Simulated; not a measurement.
# Single-point calculation of FeCo3 (part 1 of 2)

FeCo3 (P-6m2, 8 atoms in the cell), computed with DFT PBE, scalar-relativistic, plane waves, PAW, spin-polarised.

The structure was made by a generator, so it may or may not be a known phase. Figures and captions count atoms from 1; the log counts them from 0 in places.

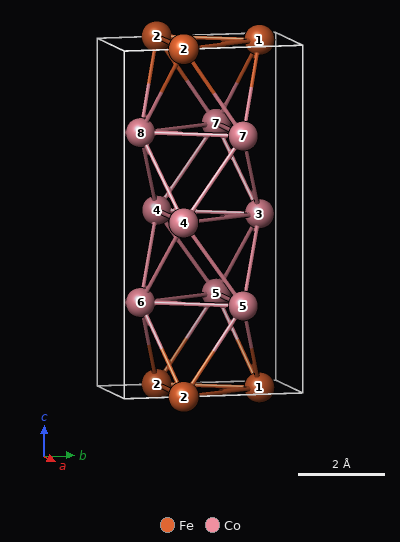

**Figure 1.** The structure (ball-and-stick view of the cell of the calculation, seen slightly off an axis; atoms are numbered from 1 in the order of the input). Near neighbours in the crystal (not all of them lie inside the picture): Fe has 6 Co at 2.55 Å and 6 Fe at 2.50 Å; Co has 12 Co at 2.47 to 2.50 Å; Co has 9 Co at 2.47 to 2.50 Å and 3 Fe at 2.55 Å.

**The input**
```yaml
crystal:
  lattice:
    - [1.2481795642, -2.1619104222, 0.0]
    - [-3.7445386927, -2.1619104222, 0.0]
    - [0.0, 0.0, -8.2176534059]
  atoms:
    - { symbol: Fe, position: [0.5, 0.8333333333, 0.0], spin: 2.67 }
    - { symbol: Fe, position: [1.0, 0.3333333333, 0.0], spin: 2.67 }
    - { symbol: Co, position: [0.5, 0.8333333333, 0.5], spin: 1.84 }
    - { symbol: Co, position: [1.0, 0.3333333333, 0.5], spin: 1.84 }
    - { symbol: Co, position: [1.0, 0.6666666667, 0.2556177083], spin: 1.86 }
    - { symbol: Co, position: [0.5, 0.1666666667, 0.2556177083], spin: 1.86 }
    - { symbol: Co, position: [1.0, 0.6666666667, 0.7443822917], spin: 1.86 }
    - { symbol: Co, position: [0.5, 0.1666666667, 0.7443822917], spin: 1.86 }
basis:
  ecutwfc: 420
kpoints:
  mp_grid: { grid: [8, 6, 4] }
hamiltonian:
  xc: pbe
scf:
  occupations: { method: gaussian, width: 0.2 }
  lower_state_search: "off"
output:
  forces: true
  stress: true
  eigenvalues: true
  populations: true
magnetization:
  spin_polarized: true
```

Run on 4 threads of Intel Xeon @ 2.70GHz, 189 GiB of memory available, shared host.

Command:
```bash
dft run input.yaml --threads 4 --pin off --max-ram 8192MiB --backend cpu --events-out ev --progress --plain --runs-dir out
```

**The program's output**
```
Engine: dft, x86_64-unknown-linux-gnu
Pseudopotentials: kind: paw
Pseudopotential: Fe, paw, valence charge 16, recommended cutoff 420 eV (normal), Fe.paw
Pseudopotential: Co, paw, valence charge 17, recommended cutoff 420 eV (normal), Co.paw
Functional definition: PBE
  parameter kappa = 0.804
  parameter beta = 0.06672455060314922
  exchange = pbe_x(kappa = kappa, mu = beta*pi^2/3)
  correlation = pbe_c(beta = beta)
Crystal: 8 atoms, lattice volume = 88.700 Å³
Basis set: ecut = 420 eV, 1709 PW (Γ), exchange–correlation on 36×60×120 points (8 copies of the dense FFT grid, shifted against one another)
Bands: 91, of which v1, the nominal top of the filled ones, is band 67 counted from 1 (66 counted from 0)
Symmetry: 8 space group operations
Space group: P-6m2 (ITA 187), of the structure as read, at distance tolerance 4.5e-5 Å
Magnetic group: BNS 187.209 (UNI 1439), of the structure as read, at distance tolerance 4.5e-5 Å
k-points: 60 of 192 (time reversal used)
Non-local potential: Fe, projectors of the file, l = 0: 3, l = 1: 2, l = 2: 3, l = 3: 1
Non-local potential: Co, projectors of the file, l = 0: 3, l = 1: 2, l = 2: 3, l = 3: 1
PAW form: soft (Blöchl's): semilocal exchange-correlation on the pseudo side does not see the compensation charge
PAW one-centre angular grid: Fe, 590 points (default); XC on 64 Gauss nodes
PAW one-centre angular grid: Co, 590 points (default); XC on 64 Gauss nodes
Initial density: superposition of atomic densities (chi_scale 0.1, normalization cell)
Starting moments: Σ|m| = 16.46 μB on 8 of 8 sites
Initial wavefunctions: pseudopotential atomic-orbital guess
Functional: x = pbe(κ = 0.804, μ = 0.2195149727645171), c = pbe(β = 0.06672455060314922)
iter 1 solved again at ethr=1.32e-3 eV; its pass at ethr=3.10e-3 eV (dr2=1.77e0 eV) is discarded
SCF iter   1: F=—  HF=-39717.011364 eV  |F-HF|=—  |Δ(HF+E_count)|=         —  Δρ=3.94e-2 (↑2.94e-2 ↓3.94e-2)  dr2=1.78e0  dr2_m=4.31e-1  M=14.384 μB ∫|m|=14.638 μB  β_m=0.30  ethr=1.32e-3  ⟨swp⟩=1.7  Hψ=45763  notcnv=0
preconditioner: auto → Kerker (q_TF=auto, 2.923 Å⁻¹)  [metal: Δε(μ)=0.005 eV  Ē_g=8.653 eV  σ=0.200 eV  W_gap=0.01  n_scr=32 (ndim 8)  ℏωp=33.0 eV  f_vac=0.000  D(μ)=9.20/eV (n_scr^D=124)]
spin=Collinear: Kerker preconditioning applied to the charge; magnetization (m = ρ↑ − ρ↓) channel mixes plain (no charge-response kernel on spin).
SCF iter   2: F=—  HF=-39717.220203 eV  |F-HF|=—  |Δ(HF+E_count)|=   2.09e-1  Δρ=3.72e-2 (↑1.31e-2 ↓3.72e-2)  dr2=1.26e0  dr2_m=3.76e-1  M=14.602 μB ∫|m|=15.011 μB  β_m=0.30  ethr=1.32e-3  ⟨swp⟩=2.0  Hψ=14411  notcnv=0
SCF iter   3: F=—  HF=-39717.396485 eV  |F-HF|=—  |Δ(HF+E_count)|=   1.76e-1  Δρ=2.51e-2 (↑2.34e-2 ↓2.51e-2)  dr2=2.06e0  dr2_m=1.31e-1  M=14.265 μB ∫|m|=14.822 μB  β_m=0.30  ethr=9.42e-4  ⟨swp⟩=2.0  Hψ=13841  notcnv=0  defer=668
SCF iter   4: F=—  HF=-39717.415734 eV  |F-HF|=—  |Δ(HF+E_count)|=   1.92e-2  Δρ=1.47e-2 (↑1.22e-2 ↓1.47e-2)  dr2=6.87e-2  dr2_m=1.33e-1  M=14.463 μB ∫|m|=15.125 μB  β_m=0.30  ethr=9.42e-4  ⟨swp⟩=1.9  Hψ=11869  notcnv=0  defer=680
SCF iter   5: F=—  HF=-39717.477513 eV  |F-HF|=—  |Δ(HF+E_count)|=   6.18e-2  Δρ=1.16e-2 (↑1.07e-2 ↓1.16e-2)  dr2=5.30e-2  dr2_m=8.61e-2  M=14.455 μB ∫|m|=15.215 μB  β_m=0.30  ethr=5.13e-5  ⟨swp⟩=1.8  Hψ=12094  notcnv=0  defer=682
SCF iter   6: F=—  HF=-39717.534512 eV  |F-HF|=—  |Δ(HF+E_count)|=   5.70e-2  Δρ=1.10e-2 (↑1.10e-2 ↓5.68e-3)  dr2=1.92e-2  dr2_m=5.54e-2  M=14.459 μB ∫|m|=15.292 μB  β_m=1.00  ethr=3.95e-5  ⟨swp⟩=2.0  Hψ=17133  notcnv=0  defer=701
SCF iter   7: F=—  HF=-39717.550901 eV  |F-HF|=—  |Δ(HF+E_count)|=   1.64e-2  Δρ=4.53e-3 (↑4.53e-3 ↓2.55e-3)  dr2=4.80e-3  dr2_m=9.40e-3  M=14.450 μB ∫|m|=15.481 μB  β_m=1.00  ethr=1.43e-5  ⟨swp⟩=2.0  Hψ=15970  notcnv=0  defer=710
SCF iter   8: F=—  HF=-39717.554962 eV  |F-HF|=—  |Δ(HF+E_count)|=   4.06e-3  Δρ=1.53e-3 (↑1.09e-3 ↓1.53e-3)  dr2=7.46e-4  dr2_m=1.18e-3  M=14.462 μB ∫|m|=15.552 μB  β_m=1.00  ethr=3.58e-6  ⟨swp⟩=2.0  Hψ=13648  notcnv=0  defer=730
SCF iter   9: F=—  HF=-39717.565103 eV  |F-HF|=—  |Δ(HF+E_count)|=   1.01e-2  Δρ=1.57e-3 (↑5.25e-4 ↓1.57e-3)  dr2=2.42e-3  dr2_m=5.42e-4  M=14.484 μB ∫|m|=15.597 μB  β_m=0.30  ethr=5.57e-7  ⟨swp⟩=2.0  Hψ=17865  notcnv=0  defer=730
Mixer restart at iter 9: flushing history
spin-set hold released at iteration 9 (site moments contracting): the magnetisation degrees of freedom join the quasi-Newton model from the next iteration; the mixer history was flushed
SCF iter  10: F=—  HF=-39717.572475 eV  |F-HF|=—  |Δ(HF+E_count)|=   7.37e-3  Δρ=1.32e-3 (↑6.60e-4 ↓1.32e-3)  dr2=1.97e-3  dr2_m=4.09e-4  M=14.488 μB ∫|m|=15.609 μB  β_m=0.60  ethr=5.57e-7  ⟨swp⟩=2.0  Hψ=17656  notcnv=0  defer=740
SCF iter  11: F=—  HF=-39717.580885 eV  |F-HF|=—  |Δ(HF+E_count)|=   8.41e-3  Δρ=5.26e-3 (↑3.00e-3 ↓5.26e-3)  dr2=6.26e-2  dr2_m=4.00e-3  M=14.553 μB ∫|m|=15.689 μB  β_m=0.35  ethr=5.57e-7  ⟨swp⟩=2.0  Hψ=17914  notcnv=0  defer=742  recentre
SCF iter  12: F=—  HF=-39717.578761 eV  |F-HF|=—  |Δ(HF+E_count)|=   2.12e-3  Δρ=1.35e-3 (↑8.37e-4 ↓1.35e-3)  dr2=2.22e-3  dr2_m=5.38e-4  M=14.525 μB ∫|m|=15.662 μB  β_m=0.54  ethr=5.57e-7  ⟨swp⟩=2.0  Hψ=17589  notcnv=0  defer=779
SCF iter  13: F=—  HF=-39717.580643 eV  |F-HF|=—  |Δ(HF+E_count)|=   1.88e-3  Δρ=2.83e-3 (↑1.02e-3 ↓2.83e-3)  dr2=1.13e-2  dr2_m=1.29e-3  M=14.556 μB ∫|m|=15.710 μB  β_m=0.46  ethr=5.57e-7  ⟨swp⟩=2.0  Hψ=18022  notcnv=0  defer=869  recentre
SCF iter  14: F=—  HF=-39717.580222 eV  |F-HF|=—  |Δ(HF+E_count)|=   4.22e-4  Δρ=7.90e-4 (↑2.46e-4 ↓7.90e-4)  dr2=6.35e-4  dr2_m=9.15e-5  M=14.548 μB ∫|m|=15.700 μB  β_m=0.42  ethr=5.57e-7  ⟨swp⟩=2.0  Hψ=17018  notcnv=0  defer=905
SCF iter  15: F=—  HF=-39717.580433 eV  |F-HF|=—  |Δ(HF+E_count)|=   2.11e-4  Δρ=3.48e-4 (↑9.94e-5 ↓3.48e-4)  dr2=1.64e-4  dr2_m=2.93e-5  M=14.561 μB ∫|m|=15.720 μB  β_m=0.64  ethr=4.74e-7  ⟨swp⟩=1.5  Hψ=11273  notcnv=0  defer=917
SCF iter  16: F=—  HF=-39717.580457 eV  |F-HF|=—  |Δ(HF+E_count)|=   2.36e-5  Δρ=2.42e-4 (↑1.64e-5 ↓2.42e-4)  dr2=1.12e-4  dr2_m=1.16e-5  M=14.566 μB ∫|m|=15.727 μB  β_m=0.82  ethr=1.22e-7  ⟨swp⟩=1.0  Hψ=9683  notcnv=0  defer=928
SCF iter  17: F=—  HF=-39717.580462 eV  |F-HF|=—  |Δ(HF+E_count)|=   5.24e-6  Δρ=4.54e-5 (↑4.49e-5 ↓4.54e-5)  dr2=4.06e-6  dr2_m=1.72e-7  M=14.570 μB ∫|m|=15.730 μB  β_m=0.91  ethr=8.35e-8  ⟨swp⟩=1.0  Hψ=9649  notcnv=0  defer=928
SCF iter  18: F=—  HF=-39717.580497 eV  |F-HF|=—  |Δ(HF+E_count)|=   3.51e-5  Δρ=4.11e-5 (↑1.42e-5 ↓4.11e-5)  dr2=4.37e-6  dr2_m=1.84e-7  M=14.570 μB ∫|m|=15.730 μB  β_m=0.91  ethr=3.03e-9  ⟨swp⟩=2.0  Hψ=12663  notcnv=0  defer=948
SCF iter  19: F=—  HF=-39717.580497 eV  |F-HF|=—  |Δ(HF+E_count)|=   2.63e-8  Δρ=2.68e-5 (↑1.25e-5 ↓2.68e-5)  dr2=1.81e-6  dr2_m=5.72e-8  M=14.570 μB ∫|m|=15.731 μB  β_m=0.95  ethr=3.03e-9  ⟨swp⟩=1.0  Hψ=9649  notcnv=0  defer=948
iter 20 met the thresholds in force, and the SCF goes on: an eigenvalue changes by 0.84 meV, over its tolerance of 0.50 meV (output.eigenvalues, Limitations)
SCF iter  20: F=-39717.580497 eV  HF=-39717.580497 eV  |F-HF|=3.52e-8  |Δ(HF+E_count)|=   5.06e-8  Δρ=3.40e-6 (↑1.59e-6 ↓3.40e-6)  dr2=3.74e-8  dr2_m=9.23e-10  M=14.570 μB ∫|m|=15.731 μB  β_m=0.86  ethr=7.46e-11  ⟨swp⟩=7.3  Hψ=44923  notcnv=0
SCF iter  21: F=-39717.580497 eV  HF=-39717.580497 eV  |F-HF|=8.05e-9  |Δ(HF+E_count)|=  5.24e-10  Δρ=1.88e-6 (↑7.27e-7 ↓1.88e-6)  dr2=8.42e-9  dr2_m=3.70e-10  M=14.570 μB ∫|m|=15.731 μB  ethr=2.79e-11  ⟨swp⟩=2.0  Hψ=26523  notcnv=0
SCF 1 converged in 21 iterations: F = -39717.580497 eV  dr2 = 8.42e-9
  greatest PAW one-centre occupation: 1.002 electrons in one spin orbital (limit 2), on the Fe atom at site 1 (counted from 0), in its partial waves of l = 1
```

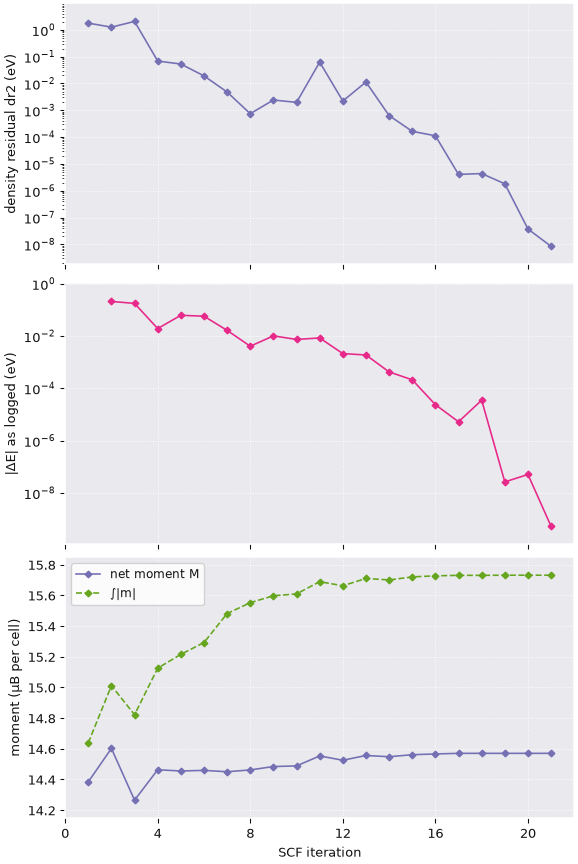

**Figure 2.** Convergence of the self-consistent field: density residual dr2, size of the energy change and magnetic moment against the SCF iteration. The residual falls unevenly and jumps up by a factor of two or more 3 times on the way down. The net moment goes from 14.4 to 14.6 μB per cell.

```
SCF converged after 21 iterations
an eigenvalue changed by more than its tolerance at an iteration that met the thresholds in force, so the SCF went on 1 time: the last check found none over its tolerance
Magnetization: 14.5700 μB (74.2850 up, 59.7150 down)
Absolute magnetization: 15.7341 μB (∫|ρ↑−ρ↓|, with the PAW one-centre terms)
Spin contamination: 0.2437 ħ² per cell (⟨S²⟩ above its minimum at these occupations)
Per-site moments (μB) at R_I (Å): [(2.438983173349795, 1.0297481404780109), (2.438983173349795, 1.0297481404780109), (1.685866290341041, 1.019662417483109), (1.6858662903410415, 1.019662417483109), (1.7079851693547654, 1.019662417483109), (1.7079851693547659, 1.019662417483109), (1.7079851693547652, 1.0196624174831093), (1.7079851693547652, 1.0196624174831093)]
Free energy (F): -39717.580497 eV
Harris-Foulkes:  -39717.580497 eV  (|F-HF|=8.05e-9)
Internal energy: -39717.413469 eV  (E = F + TS)
E sigma→0 (E₀):  -39717.496983 eV
Entropy (-TS):   -0.167028 eV (-20.879 meV/atom)
Fermi energy:    18.420279 eV
--- Per-component energies (eV) ---
  E_band       = -1910.775927
  E_kinetic    = 3421.133831
  E_local      = -21381.687064  (includes V_loc(G=0)·N_el)
  E_nonlocal   = 3164.837734
  E_hartree    = 8975.012421
  E_xc         = -1188.938903
  E_vxc        = -1533.550871  (∫ρ·V_xc dr)
  E_paw        = -11825.256449  (= ΣΔE_a)
  E_vpaw       = -3531.538870  (= ΣTr[D̂ρ^β])
  E_aug_tail   = 0.002270  (compensation charges beyond the density's cutoff)
  E_ewald      = -20882.517309
  E_smearing   = -0.167028  (= −TS)
  E_closure    = 0.000000  (closes the sum)
  Σ components = -39717.580497   (vs F -39717.580497, Δ=0.00e0)
```

The PBE single point behind this (8 atoms in its input) needed 66 s of wall time on 4 threads of Intel Xeon at 2.7 GHz. The machine was shared with other jobs. The program was a development build.
